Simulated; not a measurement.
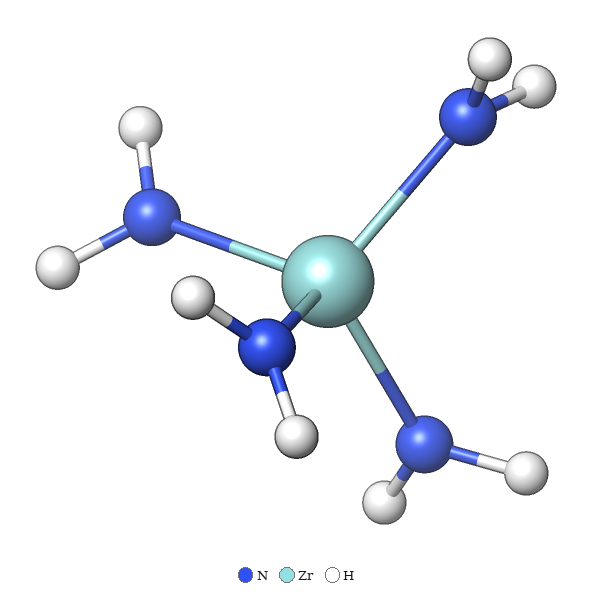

The picture shows the input geometry.

Input file:

```yaml
crystal:
  periodic: [false, false, false]
  atoms:
    - {symbol: N, position_ang: [-1.790460, 0.922770, -0.370149]}
    - {symbol: Zr, position_ang: [0.000488, 0.000225, 0.000171]}
    - {symbol: N, position_ang: [-0.267385, -1.520927, 1.345659]}
    - {symbol: N, position_ang: [0.728909, -0.748832, -1.761888]}
    - {symbol: N, position_ang: [1.328463, 1.347035, 0.786649]}
    - {symbol: H, position_ang: [-2.649973, 0.824588, 0.151298]}
    - {symbol: H, position_ang: [-1.972348, 1.498521, -1.181710]}
    - {symbol: H, position_ang: [-0.263763, -2.513317, 1.157164]}
    - {symbol: H, position_ang: [-0.339077, -1.385542, 2.345523]}
    - {symbol: H, position_ang: [0.156484, -1.196835, -2.465328]}
    - {symbol: H, position_ang: [1.669977, -0.667436, -2.119874]}
    - {symbol: H, position_ang: [2.160051, 1.086953, 1.300465]}
    - {symbol: H, position_ang: [1.238635, 2.352808, 0.812029]}
basis:
  gaussian: {orbitals: def2-SVP}
hamiltonian: {xc: {name: BLYP}, dispersion: d3bjatm}
md: {timestep: 0.5 fs, n_steps: 20, ensemble: nvt_nose_hoover, temperature: 500, initial_velocities: maxwell_boltzmann, seed: 562}
```

Command:

```sh
dft run in.yaml --threads 2 --pin off --events-out ev --progress --plain --max-ram 22528MiB --backend cpu
```

Output (its end):

```
mean field -7366.97664884 eV, -270.7313983288 hartree, gradient 1.5e-5 eV, S^2 0.000000; 1 other end points of the search recorded, 0 dependent functions left out
the calculation of the forces begins
reference -7366.97715405 eV, -270.7314168949 hartree; 24, 24 occupied and 103, 103 virtual orbitals, 1430 factors
md step    20: t =    10.00 fs  T =   350.5 K  F+E_penalty+E_count = -7367.53176305 eV  E_kin = 0.498414 eV  conserved = -7367.03430870 eV  (31 SCF iters)
Total energy: -7367.53226825 eV, -270.7518169655 hartree
Atom 0 at    -1.770838     0.909723    -0.379109 Å, force    -0.003044     0.151042    -0.085174 eV/Å
Atom 1 at     0.005822     0.023114    -0.002840 Å, force     0.259504    -1.635831     0.177832 eV/Å
Atom 2 at    -0.320428    -1.578611     1.402879 Å, force     0.254882     0.759455    -1.652812 eV/Å
Atom 3 at     0.732483    -0.803882    -1.808109 Å, force    -1.069233     0.556013     1.455248 eV/Å
Atom 4 at     1.296398     1.380814     0.799726 Å, force    -0.192527    -0.365095    -0.284817 eV/Å
Atom 5 at    -2.511851     0.752305     0.292789 Å, force    -0.670787    -0.069310     0.408953 eV/Å
Atom 6 at    -2.119007     1.536365    -1.099377 Å, force    -0.094304     0.230014    -0.364265 eV/Å
Atom 7 at    -0.147352    -2.491831     0.969524 Å, force    -0.143382    -0.294284    -0.409624 eV/Å
Atom 8 at    -0.170888    -1.794657     2.371236 Å, force     0.065679     0.306318     1.223813 eV/Å
Atom 9 at     0.160138    -1.313111    -2.474976 Å, force    -0.277560    -0.222399    -0.367016 eV/Å
Atom 10 at     1.683186    -0.829843    -2.108703 Å, force     1.256879    -0.034754    -0.516240 eV/Å
Atom 11 at     2.110767     0.964471     1.242632 Å, force     0.592903    -0.161017     0.322592 eV/Å
Atom 12 at     1.372601     2.383133     0.868875 Å, force     0.020989     0.779848     0.091510 eV/Å
Dipole moment:     0.119515     0.059224    -0.011789 e Å
```

Self-consistency was reached.

Run time: the run behind this (13 atoms in its input) took 74 s of wall time on 2 threads of AMD EPYC 7R13. The host was shared, and the program was a development build.
